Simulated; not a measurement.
# From PBEsol to G0W0: WSi2N4/WSi2N4 (MoSi2N4 type bilayer), part 2 of 3

How far does one-shot GW move the PBEsol gap of WSi2N4/WSi2N4 (MoSi2N4 type bilayer)?

PBEsol, then G0W0 on it, plane waves, PAW. Known limits of the many-body steps: finite bands, screening cutoff and k mesh; no spin-orbit coupling in G0W0.

So far. Step 2 (Relaxation): The program's warnings for this run: band table not solved further.

**3. Bands along the symmetry lines**

Levels along a band path and on the mesh show where this functional puts the band edges.

This step: DFT, PBEsol, plane waves, PAW; PAW set soft_1.

The cell differs from the one that the last finished run ended in (c 61.400 → 57.600 Å).

input.yaml reads:

```yaml
crystal:
  lattice:
    - [2.8823017228, 0.0, 0.0]
    - [-1.4411508614, 2.4961465133, 0.0]
    - [0.0, 0.0, 57.6]
  atoms:
    - { symbol: W, position: [0.0, 0.0, 0.4113375034] }
    - { symbol: "N", position: [0.3333333333, 0.6666666667, 0.4328991526] }
    - { symbol: "N", position: [0.3333333333, 0.6666666667, 0.3897601813] }
    - { symbol: Si, position: [0.3333333333, 0.6666666667, 0.4630005138] }
    - { symbol: Si, position: [0.3333333333, 0.6666666667, 0.3596381681] }
    - { symbol: "N", position: [0.6666666667, 0.3333333333, 0.4717574588] }
    - { symbol: "N", position: [0.6666666667, 0.3333333333, 0.3508165489] }
    - { symbol: W, position: [0.3333333333, 0.6666666667, 0.5886624966] }
    - { symbol: "N", position: [0.0, 0.0, 0.6102398187] }
    - { symbol: "N", position: [0.0, 0.0, 0.5671008474] }
    - { symbol: Si, position: [0.0, 0.0, 0.6403618319] }
    - { symbol: Si, position: [0.0, 0.0, 0.5369994862] }
    - { symbol: "N", position: [0.6666666667, 0.3333333333, 0.6491834511] }
    - { symbol: "N", position: [0.6666666667, 0.3333333333, 0.5282425412] }
  periodic: [true, true, false]
kpoints:
  mp_grid: { grid: [9, 9, 1] }
  band_path:
    path:
      - [0, 0, 0]
      - [0.5, 0, 0]
      - [0.3333333333333, 0.3333333333333, 0]
      - [0, 0, 0]
    npoints: 10
hamiltonian:
  xc: pbesol
  pseudopotentials: { kind: paw, paw: { folder: soft_1 }, xc_functional: pbe }
scf:
  occupations: { method: fermi_dirac, width: 0.02 }
  n_extra_bands: 8
output:
  eigenvalues: true
  forces: true
  stress: true
  write_density: true
  write_potential: true
  elf: true
  volumetric_format: npy
```

Launch:

```console
$ dft run input.yaml --threads 3 --pin off --max-ram 92160MiB --backend cuda --events-out ev --progress --plain --runs-dir out --devices 1 --max-vram 13GiB
```

Numbers of over 12 decimals in the logs are rounded to 6 here.

The log of the run:

```text
[...]
GPUs: using 1 of 1 available (devices: 1).
[...]
GPU FFT provider: cuFFT
GPU libraries: cuBLAS 13.8.2, cuFFT 12.4.0, cuSOLVER 12.3.4
Crystal: 14 atoms, lattice volume = 414.412 Å³
Basis set: ecut = 420 eV, 8101 PW (Γ), exchange–correlation on 40×40×800 points (8 copies of the dense FFT grid, shifted against one another)
Bands: 50, of which v1, the nominal top of the filled ones, is band 42 counted from 1 (41 counted from 0)
Symmetry: 12 space group operations
[...]
k-points: 12 of 81
[...]
GPU buffer pool allocated for 160000 grid points (all kernels)
[...]
SCF iter   1: F=—  HF=-26058.092773 eV  |F-HF|=—  |Δ(HF+E_count)|=         —  Δρ=1.03e-1  dr2=4.74e1  ethr=3.10e-3  ⟨swp⟩=14.6  Hψ=4865  notcnv=0
[...]
SCF iter  12: F=-26044.106925 eV  HF=-26044.106925 eV  |F-HF|=4.10e-9  |Δ(HF+E_count)|=   5.00e-8  Δρ=1.66e-6  dr2=1.39e-8  ethr=1.19e-10  ⟨swp⟩=16.3  Hψ=7530  notcnv=0
SCF 1 converged in 12 iterations: F = -26044.106925 eV  dr2 = 1.39e-8
  Residual-converged pass: ⟨swp⟩=1.1  Hψ=659  notcnv=0  max |occ|·‖R‖ = 7.0e-9 eV (tolerance 1.0e-8 eV)  dr2=1.39e-8  dr2_onsite=4.88e-10  max |Δocc| = 0.0e0
[...]
NSCF: frozen V_eff on 31 k-points
WARN: The output density's exchange-correlation potential varies sharply where the density is thin. Do not read a vacuum level from v_tot or v_xc, or from such a field of the output density. On a cell that repeats whose density bears no net charge and no dipole along the vacuum's axis use v_es (v_loc + v_h of the components); under efield.dipole_correction with no amplitude use v_es + v_field, which holds any externa [...]
SCF converged after 12 iterations
Free energy (F): -26044.106925 eV
[...]
Internal energy: -26044.106925 eV  (E = F + TS)
E sigma→0 (E₀):  -26044.106925 eV
Fermi energy:    -4.127058 eV
[...]
--- Forces (eV/Å), atoms counted from 1 ---
  atom   1  W      0.00000000     0.00000000    -0.02594879
  atom   2  N      0.00000000    -0.00000000     0.01173699
  atom   3  N      0.00000000    -0.00000000    -0.02200115
  atom   4  Si     0.00000000    -0.00000000     0.00625518
  atom   5  Si     0.00000000    -0.00000000    -0.08606519
  atom   6  N      0.00000000     0.00000000     0.00598651
  atom   7  N      0.00000000     0.00000000    -0.03766811
  atom   8  W     -0.00000000    -0.00000000     0.02594879
  atom   9  N     -0.00000000     0.00000000     0.02200115
  atom  10  N      0.00000000     0.00000000    -0.01173699
  atom  11  Si     0.00000000     0.00000000     0.08606519
  atom  12  Si    -0.00000000     0.00000000    -0.00625518
  atom  13  N      0.00000000    -0.00000000     0.03766811
  atom  14  N     -0.00000000    -0.00000000    -0.00598651
  max |Σ_I F_I| component: 4.63e-17 eV/Å
--- 2D stress c σ (N/m, compression-positive) ---
        7.231407      -0.000000       0.000000
       -0.000000       7.231407       0.000000
        0.000000       0.000000       0.000000
  P = ½ c Tr σ = 7.2314 N/m
--- Band table (eV; the first three rows and the last of 12) ---
  k-point 0: bands = [... 38 lower, -8.0370, -7.6761, -5.2124, -5.1405, -2.2194, -2.2194, -2.2193, -2.2193, ... 4 higher]
  k-point 1: bands = [... 38 lower, -7.7732, -7.5678, -5.4901, -5.4603, -2.4612, -2.3780, -2.2165, -2.2160, ... 4 higher]
  k-point 2: bands = [... 38 lower, -7.9016, -7.6517, -6.3021, -6.2921, -2.2887, -2.2094, -2.1174, -2.1166, ... 4 higher]
  k-point 11: bands = [... 38 lower, -7.8306, -7.6055, -5.5413, -5.5130, -3.0863, -3.0863, -0.4147, -0.4147, ... 4 higher]
```

Wall time 13 s (1 × NVIDIA H100 80GB HBM3 (shared by 6 runs) with 3 threads of AMD EPYC 7R13 (Zen 3), shared host); peak memory 1.1 GiB.

The column dr2 measures how far the density is from self-consistency, as an energy; F and HF (Harris–Foulkes) agree once it is small.

This step gave:

| Property | Result |
| --- | --- |
| filled bands | 42 |
| gap | 2.054 eV |
| valence top at | Γ |
| conduction bottom at | K |
| least direct gap | 2.427 eV |
| cell height | 57.60 Å |
| thickness between outer atoms | 17.19 Å |
| ionisation potential (top face) | 5.140 eV |
| electron affinity (top face) | 3.086 eV |

Over mesh and path the gap is 2.054 eV, from k = Γ to k = (0.333, 0.333, 0.000). The least direct gap found is 2.427 eV, at k = (0.333, 0.333, 0.000). The program's warnings for this run: xc potential rough in thin density.

The electronic bands at the labelled points (eV, zero at the top of the highest nominally filled band):

| point | band 39 | band 40 | band 41 | band 42 | band 43 | band 44 | band 45 | band 46 |
| --- | --- | --- | --- | --- | --- | --- | --- | --- |
| Γ | -2.90 | -2.54 | -0.07 | 0.00 | 2.92 | 2.92 | 2.92 | 2.92 |
| M | -2.42 | -2.17 | -1.39 | -1.34 | 2.06 | 2.11 | 2.59 | 2.63 |
| K | -2.69 | -2.46 | -0.40 | -0.37 | 2.05 | 2.05 | 4.73 | 4.73 |
| Γ | -2.90 | -2.54 | -0.07 | 0.00 | 2.92 | 2.92 | 2.92 | 2.92 |

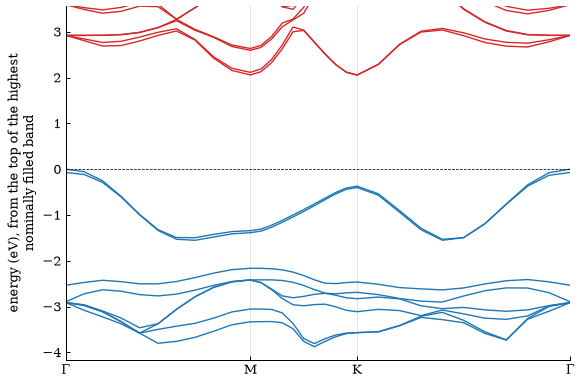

Electronic bands along the path; lines of filled and empty bands in two colours.

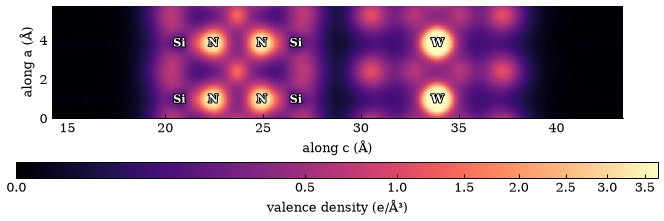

Valence density in the ca plane at fractional y = 0.667, with atoms of N and Si and W within 0.2 Å of it. It is the smooth field of the valence electrons, not physical close to the nuclei. The colour scale is stretched toward low values. The far vacuum is left out of the map.

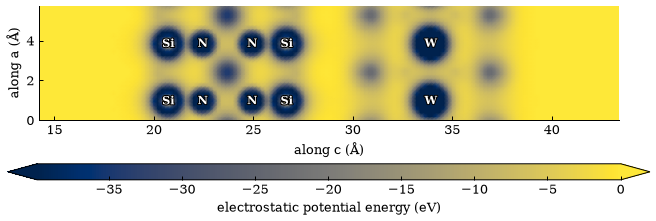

Electrostatic potential energy in the ca plane at fractional y = 0.667, with atoms of N and Si and W within 0.2 Å of it. With pseudopotentials it is smooth inside the atoms' cores, unlike the true potential. The far vacuum is left out of the map.

**4. G0W0 on the 9×9×1 mesh**

G0W0 replaces the xc potential by a self-energy built once from the orbitals of the start. Levels are corrected in the window of bands that the input names, at points of the mesh.

This step: G0W0 on PBEsol, plane waves, PAW; PAW set soft_1.

Edit input.yaml of step 3 so:

```diff
@@ -23,9 +23,2 @@
   mp_grid: { grid: [9, 9, 1] }
-  band_path:
-    path:
-      - [0, 0, 0]
-      - [0.5, 0, 0]
-      - [0.3333333333333, 0.3333333333333, 0]
-      - [0, 0, 0]
-    npoints: 10
 hamiltonian:
@@ -34,11 +27,9 @@
 scf:
-  occupations: { method: fermi_dirac, width: 0.02 }
-  n_extra_bands: 8
-output:
-  eigenvalues: true
-  forces: true
-  stress: true
-  write_density: true
-  write_potential: true
-  elf: true
-  volumetric_format: npy
+  occupations: { method: fixed }
+  convergence: { dr2_threshold: 1.0e-10 }
+gw:
+  n_empty_bands: 611
+  ecut_chi: 75.0
+  qp_bands: [v4, c4]
+  qp_kpoints: band_edges
+  screening: { model: contour_deformation }
```

The log of the run:

```text
GPUs: using 1 of 1 available (devices: 1).
[...]
GPU FFT provider: cuFFT
GPU libraries: cuBLAS 13.8.2, cuFFT 12.4.0, cuSOLVER 12.3.4
Crystal: 14 atoms, lattice volume = 414.412 Å³
Basis set: ecut = 420 eV, 8101 PW (Γ)
Bands: 56, of which v1, the nominal top of the filled ones, is band 42 counted from 1 (41 counted from 0)
Symmetry: 12 space group operations
[...]
k-points: 12 of 81
[...]
GPU buffer pool allocated for 160000 grid points (all kernels)
[...]
SCF iter   1: F=—  HF=-26058.086849 eV  |F-HF|=—  |Δ(HF+E_count)|=         —  Δρ=1.03e-1  dr2=4.74e1  ethr=3.10e-3  ⟨swp⟩=7.8  Hψ=3978  notcnv=0  defer=136
[...]
SCF iter  14: F=-26044.106886 eV  HF=-26044.106886 eV  |F-HF|=2.87e-10  |Δ(HF+E_count)|=  7.82e-10  Δρ=1.32e-7  dr2=8.53e-11  ethr=1.00e-12  ⟨swp⟩=25.8  Hψ=6464  notcnv=0
SCF 1 converged in 14 iterations: F = -26044.106886 eV  dr2 = 8.53e-11
[...]
the band table was solved once the SCF had ended and its energy, with any forces and stress, was formed, with the checks that follow a solve (4202 applications of the Hamiltonian). They found nothing against the state; the energy, forces and stress were not computed again (output.eigenvalues in the input reference)
[...]
G₀W₀ screening: q 1/12
[... further progress lines ...]
[...]
SCF converged after 14 iterations
Free energy (F): -26044.106886 eV
[...]
Internal energy: -26044.106886 eV  (E = F + TS)
E sigma→0 (E₀):  -26044.106886 eV
Fermi energy:    -5.140444 eV
[...]
--- Band table (eV; the first three rows and the last of 12) ---
  k-point 0: bands = [... 38 lower, -8.0368, -7.6760, -5.2123, -5.1404, -2.2193, -2.2193, -2.2192, -2.2192, ... 10 higher]
  k-point 1: bands = [... 38 lower, -7.7731, -7.5677, -5.4900, -5.4602, -2.4611, -2.3779, -2.2164, -2.2159, ... 10 higher]
  k-point 2: bands = [... 38 lower, -7.9015, -7.6515, -6.3020, -6.2920, -2.2886, -2.2093, -2.1173, -2.1165, ... 10 higher]
  k-point 11: bands = [... 38 lower, -7.8305, -7.6053, -5.5412, -5.5129, -3.0862, -3.0862, -0.4146, -0.4146, ... 10 higher]
  ° read free of the cell's end (the report's vacuum.weakly_bound_levels)
--- G₀W₀: contour deformation, 6 samples at zero and on the imaginary axis and 2 off it, 81 q-points, 611 empty bands' worth ---
  eigenvalues of the whole cell's RPA ε∞ on this k-mesh (on a slab, of 1 + 4πα/V) = 1.2639, 3.4913, 3.4913; static W/v taken at q = 0 is 0.415574
  bands read: the sum over 653 bands ends inside a degenerate multiplet in 1 slot, whose members it reads at an even weight; the widest, k=11: bands 653 to 654 (counted from 1) at 1/2 each
  gw.qp_kpoints: band_edges: 9 of 12 stored k-points solved, in 1 pass; an edge of the gap read off the rows below is read off those points alone
    valence top: of the k-points left out ik 7 came nearest to being solved in a further pass, in band 42 (counted from 1, as in the quasiparticle table): it holds the edge there only if its correction is more favourable than any solved in that band by at least 1.318 eV; those differ by 0.215 eV
    conduction bottom: of the k-points left out ik 6 came nearest to being solved in a further pass, in band 43 (counted from 1, as in the quasiparticle table): it holds the edge there only if its correction is more favourable than any solved in that band by at least 0.891 eV; those differ by 0.134 eV
    ik  band        ε_KS         Σx   Σc(E_QP)       V_xc       Z   E_QP_lin       E_QP  E_QP is
     0    39     -8.0368   -21.1694     3.5152   -17.1997  0.7694    -8.4949    -8.4914  root
     0    40     -7.6760   -21.5274     3.5143   -17.5976  0.7711    -8.0941    -8.0915  root
     0    41     -5.2123   -20.5922     1.0482   -19.5709  0.7813    -5.1854    -5.1854  root
     0    42     -5.1404   -20.7548     1.0926   -19.6987  0.7813    -5.1039    -5.1038  root
     0    43     -2.2192   -15.1966    -3.7943   -19.9934  0.7748    -1.2005    -1.2167  root
     0    44     -2.2192   -15.1966    -3.7943   -19.9934  0.7748    -1.2005    -1.2167  root
     0    45     -2.2192   -15.1966    -3.7943   -19.9934  0.7748    -1.2005    -1.2167  root
     0    46     -2.2192   -15.1966    -3.7943   -19.9934  0.7748    -1.2005    -1.2167  root
     1    39     -7.7731   -21.8196     3.4653   -18.0415  0.7697    -8.0872    -8.0858  root
     1    40     -7.5677   -21.8322     3.5118   -17.9631  0.7714    -7.9269    -7.9250  root
     1    41     -5.4900   -20.7586     1.2877   -19.4700  0.7788    -5.4909    -5.4909  root
     1    42     -5.4602   -20.7967     1.3023   -19.4966  0.7790    -5.4580    -5.4580  root
     1    43     -2.4611   -14.0250    -3.8168   -18.7917  0.7850    -1.4980    -1.5113  root
     1    44     -2.3779   -14.3566    -3.8048   -19.1333  0.7823    -1.3918    -1.4062  root
     1    45     -2.2164   -15.3154    -3.8365   -20.1483  0.7753    -1.2040    -1.2200  root
     1    46     -2.2159   -15.3165    -3.8365   -20.1495  0.7753    -1.2035    -1.2195  root
     2    39     -7.9015   -21.4809     3.5327   -17.5358  0.7680    -8.3165    -8.3139  root
     2    40     -7.6515   -21.6763     3.5174   -17.7502  0.7697    -8.0627    -8.0602  root
     2    41     -6.3020   -20.3674     1.5558   -18.7449  0.7738    -6.3687    -6.3687  root
     2    42     -6.2920   -20.3930     1.5647   -18.7615  0.7738    -6.3589    -6.3588  root
     2    43     -2.2886   -14.1066    -3.9007   -18.9499  0.7840    -1.3322    -1.3460  root
     2    44     -2.2093   -14.3768    -3.8906   -19.2316  0.7817    -1.2303    -1.2453  root
     2    45     -2.1173   -15.6425    -4.0228   -20.6509  0.7760    -1.1157    -1.1318  root
     2    46     -2.1165   -15.6451    -4.0228   -20.6537  0.7759    -1.1147    -1.1308  root
     3    39     -7.8153   -21.2827     3.5358   -17.2476  0.7675    -8.3185    -8.3145  root
     3    40     -7.5397   -21.5544     3.5092   -17.5808  0.7695    -8.0074    -8.0041  root
     3    41     -6.7019   -20.0605     1.7478   -18.1754  0.7732    -6.8394    -6.8391  root
     3    42     -6.6501   -20.2105     1.8165   -18.2513  0.7736    -6.7931    -6.7929  root
     3    43     -2.1842    -9.2611    -4.3203   -14.5468  0.8047    -1.2054    -1.2188  root
     3    44     -2.1640    -9.1375    -4.3499   -14.4582  0.8043    -1.1794    -1.1932  root
     3    45     -2.0926   -11.8283    -4.2148   -17.0162  0.7910    -1.1043    -1.1196  root
     3    46     -2.0661   -11.9427    -4.2129   -17.1247  0.7905    -1.0819    -1.0971  root
     4    39     -7.6013   -21.3984     3.5722   -17.2934  0.7683    -8.1388    -8.1342  root
     4    40     -7.3419   -21.6477     3.5452   -17.6121  0.7703    -7.8359    -7.8323  root
     4    41     -6.5597   -20.0377     1.7653   -18.1182  0.7778    -6.7142    -6.7139  root
     4    42     -6.5094   -20.1868     1.8419   -18.1858  0.7779    -6.6689    -6.6685  root
     4    43     -2.9631    -8.2710    -4.1924   -13.3509  0.8121    -2.0654    -2.0757  root
     4    44     -2.9168    -8.4285    -4.2046   -13.5449  0.8110    -1.9939    -2.0049  root
     4    45     -2.4444    -8.1805    -4.2937   -13.4443  0.8085    -1.4611    -1.4743  root
     4    46     -2.4135    -8.3950    -4.3145   -13.6944  0.8079    -1.4150    -1.4287  root
[...]
10    43     -2.4314   -16.9296    -3.6868   -21.5298  0.7765    -1.5052    -1.5180  root
    10    44     -2.4277   -16.9443    -3.6846   -21.5437  0.7764    -1.5001    -1.5130  root
    10    45     -1.0350    -8.8826    -4.5647   -14.4049  0.7964    -0.0612    -0.0774  root
    10    46     -0.8650    -9.5280    -4.6388   -15.2129  0.7880     0.2026     0.1811  root
    11    39     -7.8305   -21.1748     3.4362   -17.1052  0.7665    -8.4707    -8.4638  root
    11    40     -7.6053   -21.3429     3.3891   -17.3987  0.7704    -8.1652    -8.1605  root
    11    41     -5.5412   -20.7022     1.0974   -19.6599  0.7818    -5.4861    -5.4861  root
    11    42     -5.5129   -20.7929     1.1437   -19.7051  0.7816    -5.4571    -5.4571  root
    11    43     -3.0862   -16.7192    -3.3206   -20.9084  0.7832    -2.2083    -2.2176  root
    11    44     -3.0862   -16.7192    -3.3206   -20.9084  0.7832    -2.2083    -2.2176  root
    11    45     -0.4146   -14.0496    -4.9320   -19.9505  0.7656     0.5789     0.5543  root
    11    46     -0.4146   -14.0496    -4.9320   -19.9505  0.7656     0.5789     0.5543  root
```

Wall time 3.6 min (1 × NVIDIA H100 80GB HBM3 (shared by 6 runs) with 3 threads); peak memory 3.2 GiB; 6.6 min of CPU time.

This step gave:

* bands summed: 653
* plane waves in the screening matrix: 573
* q-points in the mesh: 81
* G0W0 gap over the corrected points: 2.886 eV
* k of the valence top: 0, 0, 0
* k of the conduction bottom: 0.3333, 0.3333, 0
* starting gap on the mesh: 2.054 eV
* Z at the valence top: 0.7813
* Z at the conduction bottom: 0.7832
* least direct G0W0 gap over the corrected points: 3.239 eV

Over 9 of 12 irreducible mesh points the G0W0 gap is 2.886 eV, from k = Γ to k = (0.333, 0.333, 0.000). The PBEsol gap of this run on the mesh is 2.054 eV. The two states that bound the G0W0 gap lie that far apart at the start, so the correction of the gap is 2.886 − 2.054 = +0.832 eV.

Labels follow the order of the start: v1 is the top filled band, c1 the lowest empty one; levels that stay degenerate share a row, the window can cut a multiplet, doubted levels are not marked in this list, bands outside the window were not corrected, and the list may be a part of the corrected levels. The levels before and after the correction (eV, zero at the valence-band top of each column):

|  | conduction bottom | valence top |
| --- | --- | --- |
| Kohn-Sham | 2.05 | 0.00 |
| G0W0 | 2.89 | 0.00 |

|  | level | occupation | energy (eV) |
| --- | --- | --- | --- |
| Kohn-Sham | Γ v3 | 2 | -2.536 |
| Kohn-Sham | Γ v2 | 2 | -0.072 |
| Kohn-Sham | Γ v1 | 2 | 0.000 |
| Kohn-Sham | Γ c1-c3 | 0 | 2.921 |
| Kohn-Sham | (0.333 0.333 0) v3 | 2 | -2.465 |
| Kohn-Sham | (0.333 0.333 0) v2 | 2 | -0.401 |
| Kohn-Sham | (0.333 0.333 0) v1 | 2 | -0.372 |
| Kohn-Sham | (0.333 0.333 0) c1-c2 | 0 | 2.054 |
| Kohn-Sham | (0.333 0.333 0) c3 | 0 | 4.726 |
| G0W0 | Γ v3 | 2 | -2.988 |
| G0W0 | Γ v2 | 2 | -0.082 |
| G0W0 | Γ v1 | 2 | 0.000 |
| G0W0 | Γ c1-c3 | 0 | 3.887 |
| G0W0 | (0.333 0.333 0) v3 | 2 | -3.057 |
| G0W0 | (0.333 0.333 0) v2 | 2 | -0.382 |
| G0W0 | (0.333 0.333 0) v1 | 2 | -0.353 |
| G0W0 | (0.333 0.333 0) c1-c2 | 0 | 2.886 |
| G0W0 | (0.333 0.333 0) c3 | 0 | 5.658 |

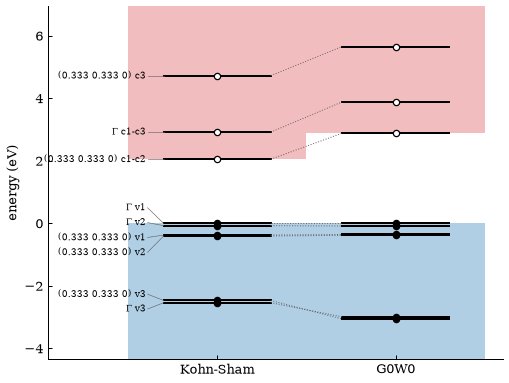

Levels before and after the correction. Shaded: valence and conduction bands. Filled marks are occupied levels, open marks empty ones.

The parts of the quasiparticle energy for the two states that bound the G0W0 gap, in eV on the run's own scale (QP = start + Σx + Σc − Vxc, with Σc at the quasiparticle energy):

| edge | k | band | start | Σx | Σc | Vxc | Z | QP |
| --- | --- | --- | --- | --- | --- | --- | --- | --- |
| valence top | Γ | 42 | −5.140 | −20.755 | 1.093 | −19.699 | 0.781 | −5.104 |
| conduction bottom | (0.333, 0.333, 0.000) | 43 | −3.086 | −16.719 | −3.321 | −20.908 | 0.783 | −2.218 |

(Continued in part 3 of 3.)

[Paths, hosts, dates, memory and timing lines, banners, echoed tables and standing remarks are left out of the program output.]

[Logs are printed without paths, hosts, clocks, repeated set-up lines and the standing remarks that a program may print on its own settings, such as how far it seeks lower states.]

[Runs of the session that timed out or met a known fault of the program may be left out.]

[Cells called generated may have been cut or substituted from an entry of the Crystallography Open Database or the Materials Project.]

[Hosts, paths, dates, database ids (printed as entryN), source tags and the programs' standing remarks are cut or masked in the printed files.]
